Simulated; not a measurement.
# 85GeO₂–15Li₂O (mol %) glass before and after relaxation

An 85GeO₂–15Li₂O (mol %) glass at 3.64 g/cm³. 78 atoms were held at 4000 K as a melt, then quenched to 300 K at 100 K/ps, with the pair potential of Pedone and co-workers (2006). After that the atoms were relaxed with PBE in the fixed cell. The plots compare the cell that the potential left with the relaxed one, as smoothed shares.

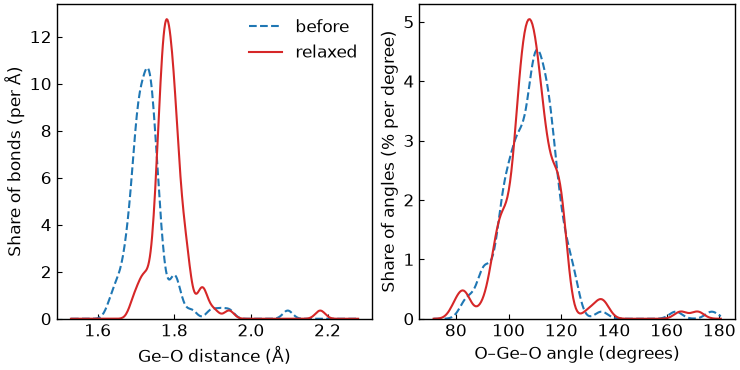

The mean Ge–O bond goes from 1.735 to 1.792 Å, and its spread from 0.065 to 0.058 Å. The O–Ge–O angles average 109.0° before and 109.0° after, with standard deviations of 11.8° and 12.0°. The relaxation frees 123 meV per atom; the start was a snapshot at 300 K, so about 39 meV of it is heat, and part of the first spread is thermal motion. No Ge atom changes its number of O neighbours.

Unless a measurement is named, the values are calculated.

Run times and hardware (PBE, Li4Ge11O24, 78 atoms, k-mesh 1×1×1, cutoff 420 eV), all on 4 threads of Arm Neoverse V2, shared host:

| run | wall time |
| --- | --- |
| SCF | 9.4 s |
| relaxation of atoms | 96 s |
